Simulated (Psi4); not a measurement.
# Single-point calculation of CF$_{3}$ (charge +1)

- system: CF$_{3}$, charge +1
- method: PBE0/cc-pVTZ, RKS (Psi4 1.11)

The geometry comes from this level: PBE0-D4/def2-TZVP.

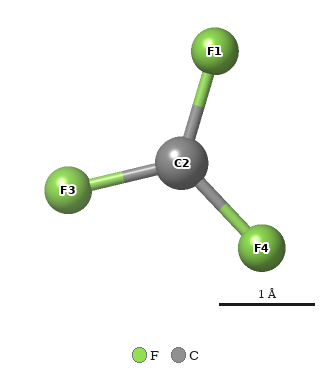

The input geometry (ball-and-stick view, seen on its broad side; atoms are numbered from 1 in the order of the input).

### Input (cf3.py)
```python
import psi4

psi4.set_memory(1600000000)
psi4.set_num_threads(1)
psi4.set_output_file('psi4.out', False)

mol = psi4.geometry("""
1 1
F      0.698600    -0.114600     1.005400
C      0.000000     0.000000     0.000000
F     -0.609500    -0.973400    -0.439400
F     -0.089000     1.088000    -0.566000
units angstrom
symmetry c1
""")

psi4.set_options({
    'basis': 'cc-pVTZ',
    'puream': True,
    'scf_type': 'pk',
    'dft_radial_points': 35,
    'dft_spherical_points': 110,
})

e_tot = psi4.energy("pbe0")
print(f'pbe0 energy: {e_tot:.10f} Eh')
```

Run on 1 thread of AMD EPYC (Zen 3), 24 GiB of memory available, shared host.

Run as:
```bash
python cf3.py
```

### The program's output
```
Psi4 1.11 release

   => Loading Basis Set <=

    Name: CC-PVTZ
    Role: ORBITAL
    Keyword: BASIS

         ---------------------------------------------------------
                                   SCF
                              RKS Reference
                        1 Threads,   1525 MiB Core
         ---------------------------------------------------------

  ==> Geometry <==

    Molecular point group: c1
    Full point group: C1

    Geometry (in Angstrom), charge = 1, multiplicity = 1:

       Center              X                  Y                   Z               Mass
    ------------   -----------------  -----------------  -----------------  -----------------
         F            0.698572464171    -0.114600000000     1.005400000000    18.998403162730
         C           -0.000027535829    -0.000000000000     0.000000000000    12.000000000000
         F           -0.609527535829    -0.973400000000    -0.439400000000    18.998403162730
         F           -0.089027535829     1.088000000000    -0.566000000000    18.998403162730

  Running in c1 symmetry.

  Rotational constants: A =      0.39125  B =      0.39120  C =      0.19561 [cm^-1]
  Rotational constants: A =  11729.33360  B =  11727.96025  C =   5864.32344 [MHz]
  Nuclear repulsion =  130.092792016670501

  Charge       = 1
  Multiplicity = 1
  Electrons    = 32
  Nalpha       = 16
  Nbeta        = 16

  ==> Algorithm <==

  SCF Algorithm Type is PK.
  DIIS enabled.
  MOM disabled.
  Fractional occupation disabled.
  Guess Type is SAD.
  Energy threshold   = 1.00e-06
  Density threshold  = 1.00e-06
  Integral threshold = 1.00e-12

  ==> Primary Basis <==

  Basis Set: CC-PVTZ
    Blend: CC-PVTZ
    Number of shells: 40
    Number of basis functions: 120
    Number of Cartesian functions: 140
    Spherical Harmonics?: true
    Max angular momentum: 3

  ==> DFT Potential <==

   => LibXC <=

    Version 7.1.2

   => Composite Functional: PBE0 <=

    PBE0 Hyb-GGA Exchange-Correlation Functional

    Deriv               =              1
    GGA                 =           TRUE
    Meta                =          FALSE

    Exchange Hybrid     =           TRUE
    MP2 Hybrid          =          FALSE

   => Exchange Functionals <=

    0.7500   Perdew, Burke & Ernzerhof

   => Exact (HF) Exchange <=

    0.2500               HF

   => Correlation Functionals <=

    1.0000   Perdew, Burke & Ernzerhof

   => LibXC Density Thresholds  <==

    XC_HYB_GGA_XC_PBEH:  1.00E-15

   => Molecular Quadrature <=

    Radial Scheme          =       TREUTLER
    Pruning Scheme         =           NONE
    Nuclear Scheme         =       TREUTLER

    Blocking Scheme        =         OCTREE
    BS radius alpha        =              1
    Pruning alpha          =              1
    Radial Points          =             35
    Spherical Points       =            110
    Total Points           =          15174
    Total Blocks           =            161
    Max Points             =            254
    Max Functions          =            120
    Weights Tolerance      =       1.00E-15

  ==> Integral Setup <==

  Using in-core PK algorithm.
   Calculation information:
      Number of atoms:                   4
      Number of AO shells:              40
      Number of primitives:            104
      Number of atomic orbitals:       140
      Number of basis functions:       120

      Integral cutoff                 1.00e-12
      Number of threads:                 1

  Performing in-core PK
  Using 52714860 doubles for integral storage.
  We computed 332308 shell quartets total.
  Whereas there are 336610 unique shell quartets.

  ==> DiskJK: Disk-Based J/K Matrices <==

    J tasked:                  Yes
    K tasked:                  Yes
    wK tasked:                  No
    Memory [MiB]:             1097
    Schwarz Cutoff:          1E-12

  Cached 100.0% of DFT collocation blocks in 0.046 [GiB].

  Minimum eigenvalue in the overlap matrix is 4.5701104540E-03.
  Reciprocal condition number of the overlap matrix is 9.8553344871E-04.
    Using symmetric orthogonalization.

  ==> Pre-Iterations <==

  SCF Guess: Superposition of Atomic Densities via on-the-fly atomic UHF (no occupation information).

   -------------------------
    Irrep   Nso     Nmo
   -------------------------
     A        120     120
   -------------------------
    Total     120     120
   -------------------------

  ==> Iterations <==

                        Total Energy        Delta E     RMS |[F,P]|

   @RKS iter SAD:  -337.49030928497808   -3.37490e+02   0.00000e+00
   @RKS iter   1:  -336.99168899266215    4.98620e-01   3.40121e-03 DIIS/ADIIS
   @RKS iter   2:  -336.93586633381273    5.58227e-02   5.11046e-03 DIIS/ADIIS
   @RKS iter   3:  -337.04367130112701   -1.07805e-01   1.88131e-04 DIIS/ADIIS
   @RKS iter   4:  -337.04379214436381   -1.20843e-04   6.96506e-05 DIIS
   @RKS iter   5:  -337.04381189711671   -1.97528e-05   2.92666e-06 DIIS
   @RKS iter   6:  -337.04381193909887   -4.19822e-08   5.75472e-07 DIIS
  Energy and wave function converged.

  ==> Post-Iterations <==

   Electrons on quadrature grid:
      Ntotal   =   31.9990460301 ; deviation = -9.540e-04

    Orbital Energies [Eh]
    ---------------------

    Doubly Occupied:

       1A    -25.205457     2A    -25.205428     3A    -25.205401
       4A    -10.891010     5A     -1.774420     6A     -1.683012
       7A     -1.682993     8A     -1.079999     9A     -1.011457
      10A     -1.011450    11A     -0.972802    12A     -0.854653
      13A     -0.854629    14A     -0.839324    15A     -0.839287
      16A     -0.801781

    Virtual:

      17A     -0.380318    18A     -0.221597    19A     -0.032697
      20A     -0.032648    21A      0.003602    22A      0.021420
      23A      0.067227    24A      0.067250    25A      0.361049
      26A      0.361131    27A      0.387973    28A      0.427936
      29A      0.427977    30A      0.498368    31A      0.498428
      32A      0.543981    33A      0.544179    34A      0.575918
      35A      0.605919    36A      0.664458    37A      0.870916
      38A      0.871062    39A      1.253030    40A      1.299743
      41A      1.299770    42A      1.482441    43A      1.488647
      44A      1.488661    45A      1.592289    46A      1.592578
      47A      1.597437    48A      1.768284    49A      1.795058
      50A      1.952225    51A      2.017299    52A      2.017486
      53A      2.129306    54A      2.129413    55A      2.132305
      56A      2.195011    57A      2.195083    58A      2.556643
      59A      2.556683    60A      2.645539    61A      2.646054
      62A      2.845405    63A      3.075616    64A      3.075886
      65A      3.082864    66A      3.082936    67A      3.083693
      68A      3.119089    69A      3.119315    70A      3.225048
      71A      3.474084    72A      4.426198    73A      4.427554
      74A      4.449470    75A      4.449954    76A      4.496443
      77A      4.580778    78A      4.781237    79A      5.750759
      80A      5.751096    81A      6.423188    82A      6.471761
      83A      6.472565    84A      6.472731    85A      6.473804
      86A      6.474046    87A      6.478017    88A      6.559975
      89A      6.561220    90A      6.676878    91A      6.677471
      92A      6.710848    93A      6.842787    94A      6.843174
      95A      6.879516    96A      6.912058    97A      7.180516
      98A      7.181380    99A      7.261716   100A      7.261898
     101A      7.875926   102A      7.912747   103A      7.970515
     104A      7.972349   105A      8.052516   106A      8.054816
     107A      8.055146   108A      8.382310   109A      8.492216
     110A      8.493748   111A      8.495875   112A      8.653601
     113A      8.653770   114A      8.710894   115A      8.712030
     116A      9.001683   117A      9.689799   118A     11.446756
     119A     11.447215   120A     12.412246

    Final Occupation by Irrep:
              A
    DOCC [    16 ]
    NA   [    16 ]
    NB   [    16 ]

  @RKS Final Energy:  -337.04381193909887

   => Energetics <=

    Nuclear Repulsion Energy =            130.0927920166705007
    One-Electron Energy =                -714.9360260947494226
    Two-Electron Energy =                 275.1830611347194235
    DFT Exchange-Correlation Energy =     -27.3836389957393465
    Empirical Dispersion Energy =           0.0000000000000000
    VV10 Nonlocal Energy =                  0.0000000000000000
    Total Energy =                       -337.0438119390988732

Computation Completed

Properties will be evaluated at   0.000000,   0.000000,   0.000000 [a0]

Properties computed using the SCF density matrix

 Multipole Moments:

 ------------------------------------------------------------------------------------
     Multipole            Electronic (a.u.)      Nuclear  (a.u.)        Total (a.u.)
 ------------------------------------------------------------------------------------

 L = 1.  Multiply by 2.5417464519 to convert [e a0] to [Debye]
 Dipole X            :         -0.0000706           -0.0000164           -0.0000870
 Dipole Y            :         -0.0000587            0.0000000           -0.0000587
 Dipole Z            :         -0.0000259            0.0000000           -0.0000259
 Magnitude           :                                                    0.0001081

 ------------------------------------------------------------------------------------

	total time  =          6 seconds =       0.10 minutes
```

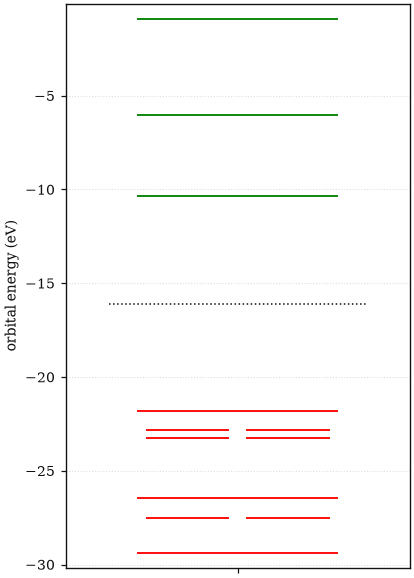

Orbital energies near the frontier; the dotted line parts filled from empty levels, and levels within 0.02 eV of each other stand side by side. Highest filled −21.82 eV, lowest empty −10.35 eV, 11.47 eV apart.

### Key numbers

| quantity | value |
| --- | --- |
| outcome | converged |
| total energy | −337.043812 hartree |
| basis functions | 120 |
| HOMO | −21.82 eV |
| LUMO | −10.35 eV |
| wall time | 7.2 s |
| peak memory | 0.66 GiB |
